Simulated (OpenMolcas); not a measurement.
Run report: BeH₂, single-point calculation

- system: BeH₂ (beryllium dihydride)
- method: NEVPT2/6-31G* (OpenMolcas 26.06)

A bond length was changed on purpose from its optimised value.

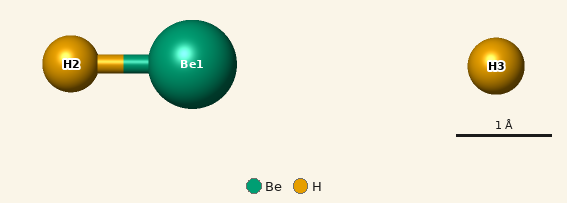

**Figure 1.** The structure as given in the input (ball-and-stick view, seen at a tilt; atoms are numbered from 1 in the order of the input). Sticks mark near contacts. Bond lengths as drawn: Be–H 1.28 Å.

## The input
```
>>> EXPORT MOLCAS_PRINT=2

&gateway
  baslib=$CurrDir
  basisset
  Be.6-31Gs....
  Be1 1.068366 1.411975 0.741538 angstrom
  End of Basis
  basisset
  H.6-31Gs....
  H2 1.778376 2.354455 1.234828 angstrom
  H3 -0.711220 -0.941840 -0.493870 angstrom
  End of Basis

&seward

&rasscf
  fileorb=$CurrDir/step2.RasOrb
  spin=1
  nactel=4 0 0
  inactive=1
  ras2=6
  orblisting=Nothing
  orbappear=Compact

&caspt2
  sc-nevpt2
  frozen=0
```

Hardware: 1 thread of Arm Neoverse V1, 24 GiB of memory available, shared host.

Launch command:
```bash
export MOLCAS_MEM=1860
pymolcas step5.input > step5.log
```

## What the program printed
```
--- Start Module: gateway ---

                                              &GATEWAY

                       available to each process: 1.9 GB of memory, 1 thread

 Basis Set     1 Label: BE.6-31GS....
 Basis set is read from library:.
 basistype.tbl is not found

 Basis Set     2 Label: H.6-31GS....
 Basis set is read from library:.
 basistype.tbl is not found

++    Symmetry information:
      ---------------------

                    Character Table for C1

                             E
                    a        1  x, y, xy, Rz, z, xz, Ry, yz, Rx, I
--

++    Basis set information:
      ----------------------

      Basis set label: BE.6-31GS.........

      Electronic valence basis set:
      ------------------
      Associated Effective Charge   4.000000 au
      Associated Actual Charge      4.000000 au
      Nuclear Model: Point charge

      Shell  nPrim  nBasis  Cartesian Spherical Contaminant
         s      10       3        X
         p       4       2        X
         d       1       1                 X

      Basis set label: H.6-31GS.........

      Electronic valence basis set:
      ------------------
      Associated Effective Charge   1.000000 au
      Associated Actual Charge      1.000000 au
      Nuclear Model: Point charge

      Shell  nPrim  nBasis  Cartesian Spherical Contaminant
         s       4       2        X
--

++    Molecular structure info:
      -------------------------

                    ************************************************
                    **** Cartesian Coordinates / bohr, angstrom ****
                    ************************************************

     Center  Label                x              y              z                     x              y              z
        1      BE1              2.018919       2.668246       1.401304              1.068366       1.411975       0.741538
        2      H2               3.360644       4.449275       2.333487              1.778376       2.354455       1.234828
        3      H3              -1.344011      -1.779820      -0.933279             -0.711220      -0.941840      -0.493870

                    ***************************************
                    *    InterNuclear Distances / bohr    *
                    ***************************************

               1 BE1           2 H2            3 H3
    1 BE1      0.000000
    2 H2       2.416869        0.000000
    3 H3       6.045235        8.462101        0.000000

                    *******************************************
                    *    InterNuclear Distances / angstrom    *
                    *******************************************

               1 BE1           2 H2            3 H3
    1 BE1      0.000000
    2 H2       1.278952        0.000000
    3 H3       3.199001        4.477951        0.000000
--

            Nuclear Potential Energy              2.43488621 au

--- Stop Module: gateway /rc=_RC_ALL_IS_WELL_ ---

--- Start Module: seward ---

                                              &SEWARD

                       available to each process: 1.9 GB of memory, 1 thread

               SEWARD will generate:
                  Multipole Moment integrals up to order  2
                  Kinetic Energy integrals
                  Nuclear Attraction integrals (point charge)
                  One-Electron Hamiltonian integrals
                  Velocity integrals
                  Orbital angular momentum around (  1.8342   2.4245   1.2731 )
                  Velocity quadrupole around (  1.8342   2.4245   1.2731 )
                  Two-Electron Repulsion integrals

                   Integrals are discarded if absolute value <: 1.00E-14
                   Integral cutoff threshold is set to       <: 1.00E-16

            Nuclear Potential Energy              2.43488621 au

      Basis set specifications :
      Symmetry species         a
      Basis functions           18

--- Stop Module: seward /rc=_RC_ALL_IS_WELL_ ---

--- Start Module: rasscf ---

                                              &RASSCF

                       available to each process: 1.9 GB of memory, 1 thread

      Header of the ONEINT file:
      --------------------------

      OrdInt status: non-squared

      Cartesian coordinates in angstrom:
      -----------------------------------------------------
      No.  Label        X            Y            Z
      -----------------------------------------------------
       1   BE1        1.06836600   1.41197500   0.74153800
       2   H2         1.77837600   2.35445500   1.23482800
       3   H3        -0.71122000  -0.94184000  -0.49387000
      -----------------------------------------------------
      Nuclear repulsion energy =    2.43488621

++    Wave function specifications:
      -----------------------------

      Number of closed shell electrons           2
      Number of electrons in active shells       4
      Max number of holes in RAS1 space          0
      Max nr of electrons in RAS3 space          0
      Number of inactive orbitals                1
      Number of active orbitals                  6
      Number of secondary orbitals              11
      Spin quantum number                      0.0
      State symmetry                             1
--

++    Orbital specifications:
      -----------------------

      Symmetry species                           1
                                                 a
      Frozen orbitals                            0
      Inactive orbitals                          1
      Active orbitals                            6
      RAS1 orbitals                              0
      RAS2 orbitals                              6
      RAS3 orbitals                              0
      Secondary orbitals                        11
      Deleted orbitals                           0
      Number of basis functions                 18
--

++    CI expansion specifications:
      ----------------------------

      Number of CSFs                           105
      Number of spin combinations              120
      Number of determinants                   225
      Number of root(s) required                 1
      Root chosen for geometry opt.              1
      CI root used                               1

      highest root included in the CI            1
      max. size of the explicit Hamiltonian    105
--

++    Optimization specifications:
      ----------------------------

      RASSCF algorithm: Conventional
      Maximum number of macro iterations       200
      Maximum number of SX iterations          100
      Threshold for RASSCF energy            1.000E-08
      Threshold for max MO rotation          1.000E-01
      Threshold for max BLB element          1.000E-04
      Level shift parameter                  5.000E-01
      Make Quasi-Newton update
--

      The MO-coefficients are taken from the file:
      step2.RasOrb
      Title: RASSCF average (pseudo-natural) orbitals

      Total molecular charge    0.00

      ************************************************************************************************************************
      *                                            Wave function control section                                             *
      ************************************************************************************************************************

                                         RASSCF iterations: Energy and convergence statistics
                                         ----------------------------------------------------

          iter iter root      energy       change     param      element    value   shift minimum  type update hh:mm:ss
 Nr of preliminary CI iterations:   1
        1   1    3    1   -15.67402472    0.00E+00  -1.09E-05    2  12 1  1.39E-06   0.00   0.00    SX    NO    0:00:00
        2   1    2    1   -15.67402472   -7.81E-12   4.23E-06    2  12 1  3.77E-07   0.00   0.00    SX    NO    0:00:00
        3   1    2    1   -15.67402472   -1.26E-12   1.74E-06    2  12 1  1.11E-07   0.00   0.00    SX    NO    0:00:00
        4   1    2    1   -15.67402472   -4.23E-13  -1.68E-06    2  12 1  3.63E-08   0.00   0.00    SX    NO    0:00:00
      Convergence after  4 iterations
        5   1    2    1   -15.67402472   -2.66E-13  -1.68E-06    3  18 1  2.18E-08   0.00   0.00    SX    NO    0:00:00

      ************************************************************************************************************************
                                                      Wave function printout:
                       occupation of active orbitals, and spin coupling of open shells (u,d: Spin up or down)
      ************************************************************************************************************************

      Note: transformation to natural orbitals
      has been made, which may change the order of the CSFs.

      printout of CI-coefficients larger than  0.05 for root  1
      energy=     -15.674025
      conf/sym  111111     Coeff  Weight
             1  220000  -0.85800 0.73616
             4  202000   0.49898 0.24898
            48  020002   0.06294 0.00396

      Natural orbitals and occupation numbers for root  1
      sym 1:   1.972544   1.493264   0.506564   0.006939   0.006939   0.013748

      ************************************************************************************************************************
      *                                                    Final results                                                     *
      ************************************************************************************************************************

++    Final optimization conditions:
      ------------------------------

      Average CI energy                             -15.67402472
      RASSCF energy for state  1                    -15.67402472
      Super-CI energy                                -0.00000000
      RASSCF energy change                           -0.00000000
      Max change in MO coefficients              -2.632E-06
      Max non-diagonal density matrix element    -1.677E-06
      Maximum BLB matrix element                  2.176E-08
      (orbital pair   3,  18 in symmetry   1)
      Norm of electronic gradient            5.987E-08
--

      Final state energy(ies):
      ------------------------

::    RASSCF root number  1 Total energy:    -15.67402472
      Von Neumann Entropy (Root   1) =  0.94228

      Mulliken population analysis for root number:  1
      -----------------------------------------------

++    Molecular charges:
      ------------------

      Mulliken charges per centre
      ---------------------------

                BE1     H2      H3
      Total    3.9146  1.0510  1.0344

      N-E      0.0854 -0.0510 -0.0344

      Total electronic charge=    6.000000

      Total            charge=   -0.000000
--

      Expectation values of various properties for root number:  1
      -----------------------------------------------------------

++    Molecular properties:
      ---------------------

      Charge (e):
                      =   -0.0000
      Dipole Moment (debye):
      Origin of the operator (angstrom)=    0.9706    1.2830    0.6737
                   X=  3.6588E-01               Y=  4.8274E-01               Z=  2.5386E-01           Total=  6.5677E-01
      Quadrupole Moment (debye*angstrom):
      Origin of the operator (angstrom)=    0.9706    1.2830    0.6737
                  XX= -9.1766E+00              XY= -2.1343E+00              XZ= -1.1180E+00              YY= -1.0397E+01
                  YZ= -1.4825E+00              ZZ= -8.3436E+00
      In traceless form (debye*angstrom)
                  XX=  1.9376E-01              XY= -3.2014E+00              XZ= -1.6770E+00              YY= -1.6370E+00
                  YZ= -2.2237E+00              ZZ=  1.4432E+00
--

      Average orbitals are written to the RASORB file
      Natural orbitals for root   1 are written to the RASORB.1 file
      Spin density orbitals for root   1 are written to the SPDORB.1 file

--- Stop Module: rasscf /rc=_RC_ALL_IS_WELL_ ---

--- Start Module: caspt2 ---

                                              &CASPT2

                       available to each process: 1.9 GB of memory, 1 thread

 ###############################################################################
 ###    WARNING: User changed nr of frozen orbitals.                         ###
 ###############################################################################

++    Wave function specifications:
      -----------------------------

      Number of closed shell electrons           2
      Number of electrons in active shells       4
      Max number of holes in RAS1 space          0
      Max number of electrons in RAS3 space      0
      Number of inactive orbitals                1
      Number of active orbitals                  6
      Number of secondary orbitals              11
      Spin quantum number                      0.0
      State symmetry                             1
      Number of CSFs                           105
      Number of CASSCF root(s) available         1
      NEVPT2 state passed to geometry opt.       1
      A file JOBMIX will be created
      This is a CASSCF or RASSCF reference function
--

++    Orbital specifications:
      -----------------------

      Symmetry species                           1
                                                 a
      Frozen orbitals                            0
      Inactive orbitals                          1
      Active orbitals                            6
      Secondary orbitals                        11
      Deleted orbitals                           0
      Number of basis functions                 18
--

++    NEVPT2 specifications:
      ----------------------

      Type of calculation                        SS-NEVPT2
      Internal contraction for energies          partially and strongly contracted
                                                 (PC-NEVPT2 and SC-NEVPT2)
      Denominator threshold for SC-NEVPT2        1.00E-09
      Fock operator                              state-specific
      0th-order Hamiltonian                      DYALL
      IPEA shift                                 0.00
      Real shift                                 0.00
      Imaginary shift                            0.00
      The input orbitals will be transformed to quasi-canonical
--

--------------------------------------------------------------------------------
 Estimated memory requirements:
  POLY3 :                   257654
  RHS:                      278836
  SIGMA :                   259504
  PRPCTL:                        0
 Available workspace:    232487781

++ NEVPT2 computation for group   1

********************************************************************************
 Multi-State initialization phase begins for group   1
--------------------------------------------------------------------------------
********************************************************************************
 Compute H0 matrices for state    1
--------------------------------------------------------------------------------
--------------------------------------------------------------------------------
 H0 matrices have been computed.

********************************************************************************
  NEVPT2 EQUATION SOLUTION
--------------------------------------------------------------------------------

  Total nr of NEVPT2 parameters:
   Before reduction:        6474
   After  reduction:        4781

 Variance of |WF0>:       0.0221549155
-----------------------------------------------------------------------------------------------------------------------------

  FINAL PC-NEVPT2 RESULT:

      Reference energy:         -15.6740247156
      E2 (Non-variational):      -0.0074199083
      E2 (Variational):          -0.0074199083
      Total energy:             -15.6814446239
      Residual norm:              0.0000000000
      Reference weight:           0.99675

      Contributions to the PC-NEVPT2 correlation energy
      Active & Virtual Only:         -0.0064034705
      One Inactive Excited:          -0.0006755578
      Two Inactive Excited:          -0.0003408800

  FINAL SC-NEVPT2 RESULT:

      Reference energy:         -15.6740247156
      E2 (Non-variational):      -0.0073759052
      E2 (Variational):          -0.0073759052
      Total energy:             -15.6814006207
      Residual norm:              0.0000000000
      Reference weight:           0.99683

      Contributions to the SC-NEVPT2 correlation energy
      Active & Virtual only:         -0.0063603504
      One Inactive Excited:          -0.0006747991
      Two Inactive Excited:          -0.0003407557

   (Skip denominator check etc. with SC-NEVPT2 wavefunction)

   (Skipping property calculation,
    use PROP keyword to activate)
--

  Total SC-NEVPT2 energies:
::    SC-NEVPT2 Root  1     Total energy:    -15.68140062

  A NEW JOBIPH FILE NAMED 'JOBMIX' IS PREPARED.
********************************************************************************
--- Stop Module: caspt2 /rc=_RC_ALL_IS_WELL_ ---

.##################.
.# Happy landing! #.
.##################.

    Timing: Wall=1.70 User=1.24 System=0.44
```

## Results in brief

| quantity | value |
| --- | --- |
| outcome | converged |
| total energy | −15.681401 hartree |
| basis functions | 18 |
| wall time | 1.9 s |
| peak memory | 0.37 GiB |
